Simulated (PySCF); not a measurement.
# One shape, several levels: triplet O3

Wanted: a comparison of 6 runs (UHF/STO-3G, UB3LYP/6-31G*, U-wB97X/def2-TZVPP, UB2PLYP/def2-TZVPP, UM06-2X/def2-TZVPP, UPBE0/def2-TZVPP) of triplet O3. The job is set up through a Python script.

The calculation is run with PySCF 2.14.0.

11 further runs of the same task are left out: 5 that didn't finish, 6 set aside as unsound or not needed. Runs told in other sessions of the task aren't counted.

## Step 1: The system as given

O3 has 3 atoms, charge 0, and is taken as a triplet. As SMILES of the parent species, `O=[O+][O-]`. Geometry: relaxed at PBE0-D4/def2-TZVP. That shape belongs to the parent species and isn't relaxed for this state.

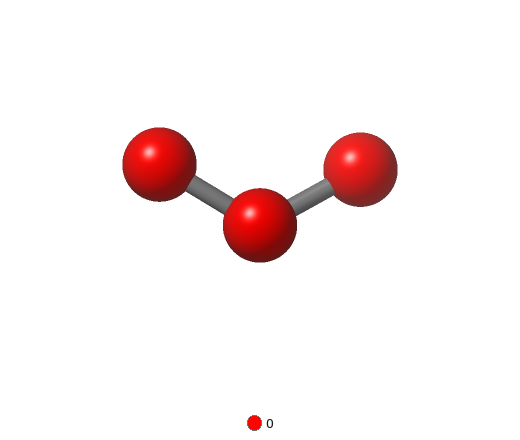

The structure, seen from a chosen angle (oxygen red).

## Step 2: A single-point energy at UHF/STO-3G (run 1)

start.xyz

```xyz
3

O      0.848700    -0.535900     0.409500
O     -0.228900    -0.317600    -0.159400
O     -0.619800     0.853500    -0.250100
```

input.py

```python
from pyscf import gto, scf

mol = gto.Mole()
mol.atom = 'start.xyz'
mol.verbose = 3
mol.spin = 2
mol.max_memory = 1860
mol.basis = 'sto-3g'
mol.build()

calc0 = scf.UHF(mol)
calc0.conv_tol = 1e-10
calc0.kernel()
if not calc0.converged:
    calc0 = calc0.newton().run(calc0.mo_coeff, calc0.mo_occ)

e_final = calc0.e_tot
print('E = %.10f Eh' % e_final)
```

Run with:

```bash
$ OMP_NUM_THREADS=1 python input.py
```

Log:

```text
WARN: HOMO -0.0997692567701232 >= LUMO -0.265506077569436

converged SCF energy = -221.275445294155  <S^2> = 2.0355276  2S+1 = 3.0235923
E = -221.2754452942 Eh
```

It took 0.72 s on 1 thread of Arm Neoverse V1, shared host; peak memory 0.099 GiB.

## Step 3: The energy at UB3LYP/6-31G(d) (spherical functions) (run 2)

Changes to start.xyz since step 2:

```diff
@@ -1,3 +1,3 @@
 3
-
+O3
 O      0.848700    -0.535900     0.409500
```

input.py

```python
from pyscf import gto, dft

mol = gto.Mole()
mol.atom = 'start.xyz'
mol.basis = '6-31g*'
mol.spin = 2
mol.charge = 0
mol.max_memory = 1860
mol.verbose = 3
mol.build()

mf = dft.UKS(mol, xc='b3lyp')
mf.grids.level = 5
mf.conv_tol = 1e-10
mf.kernel()
if not mf.converged:
    mf = mf.newton().run(mf.mo_coeff, mf.mo_occ)

e_tot = mf.e_tot
print('E(%s) = %.9f' % ('B3LYP', e_tot))
```

Run with:

```bash
$ OMP_NUM_THREADS=1 python input.py
```

Log:

```text
WARN: HOMO -0.21422711479488 >= LUMO -0.331804690378286

converged SCF energy = -225.350127936265  <S^2> = 2.0095503  2S+1 = 3.0063601
E(B3LYP) = -225.350127936
```

Run time: 6.9 s. Hardware: 1 thread of Arm Neoverse V1, shared host; peak memory 0.26 GiB.

## Step 4: The energy at U-wB97X/def2-TZVPP (run 3)

job.py

```python
from pyscf import gto, dft

system = gto.Mole()
system.atom = '''
O      1.603811    -1.012704     0.773843
O     -0.432558    -0.600177    -0.301222
O     -1.171252     1.612881    -0.472621
'''
system.unit = 'bohr'
system.spin = 2
system.basis = 'def2-tzvpp'
system.charge = 0
system.max_memory = 1860
system.verbose = 3
system.build()

myscf = dft.UKS(system, xc='wb97x')
myscf.grids.level = 5
myscf.conv_tol = 1e-10
myscf.kernel()
if not myscf.converged:
    myscf = myscf.newton().run(myscf.mo_coeff, myscf.mo_occ)

energy = myscf.e_tot
print('Final energy', energy)
```

Run with:

```bash
$ OMP_NUM_THREADS=1 python job.py
```

Log:

```text
WARN: HOMO -0.203944917354136 >= LUMO -0.338930013763602

converged SCF energy = -225.398368179033  <S^2> = 2.0141759  2S+1 = 3.0094357
Final energy -225.3983681790325
```

It took 26 s on 1 thread of Arm Neoverse V1, shared host; peak memory 0.46 GiB.

Runs 4 to 5 aren't shown in full; the table further down has their settings and results.

## Step 5: The energy at UPBE0/def2-TZVPP (run 6)

mol.xyz

```xyz
3

O      0.848700    -0.535900     0.409500
O     -0.228900    -0.317600    -0.159400
O     -0.619800     0.853500    -0.250100
```

run.py

```python
from pyscf import gto, dft

mol = gto.M(
    atom='mol.xyz',
    basis='def2-tzvpp',
    max_memory=1860,
    charge=0,
    verbose=3,
    spin=2,
)

mf = dft.UKS(mol)
mf.xc = 'pbe0'
mf.conv_tol = 1e-10
mf.grids.level = 5
mf.kernel()
if not mf.converged:
    mf = mf.newton().run(mf.mo_coeff, mf.mo_occ)

e_final = mf.e_tot
print('E = %.10f Eh' % e_final)
```

Run with:

```bash
$ OMP_NUM_THREADS=1 python run.py
```

Log:

```text
WARN: HOMO -0.209627889244736 >= LUMO -0.331135229010153

converged SCF energy = -225.229740389505  <S^2> = 2.013723  2S+1 = 3.0091347
E = -225.2297403895 Eh
```

Run time: 18 s. Hardware: 1 thread of Arm Neoverse V1, shared host; peak memory 0.46 GiB.

## Step 6: The series

```
run                                level  integration grid  frozen core orbitals  energy (Eh)  dipole moment (D)  HOMO energy (eV)  LUMO energy (eV)  wall time
  1                           UHF/STO-3G                 –                     –  -221.275445               0.43             -7.41              3.40     0.72 s
  2  UB3LYP/6-31G* (spherical functions)                 5                     –  -225.350128               0.50             -7.52             -5.97      6.9 s
  3                   U-wB97X/def2-TZVPP                 5                     –  -225.398368               0.52            -10.76             -3.79       26 s
  4                   UB2PLYP/def2-TZVPP                 5                     3  -225.321288               0.52             -9.92             -4.41       26 s
  5                   UM06-2X/def2-TZVPP                 5                     –  -225.356218               0.52            -10.26             -5.07       51 s
  6                     UPBE0/def2-TZVPP                 5                     –  -225.229740               0.49             -8.20             -6.02       18 s
```

## Step 7: Results

| quantity | value |
| --- | --- |
| run 6: total energy | -225.22974 Eh |
| run 6: dipole moment | 0.49 D |
| run 6: HOMO energy (highest over α and β) | -8.20 eV |
| run 6: LUMO energy (lowest over α and β) | -6.02 eV |
| run 6: ⟨S²⟩ | 2.014 |

What this shows: The dipole moment (its size) runs from 0.43 D (UHF/STO-3G) to 0.52 D (UM06-2X/def2-TZVPP). The two ends differ in method and basis. Totals of different functionals can't be ranked against each other. In run 1 the basis is minimal, so the values are rough. All runs together took 2.1 min, the longest 51 s.
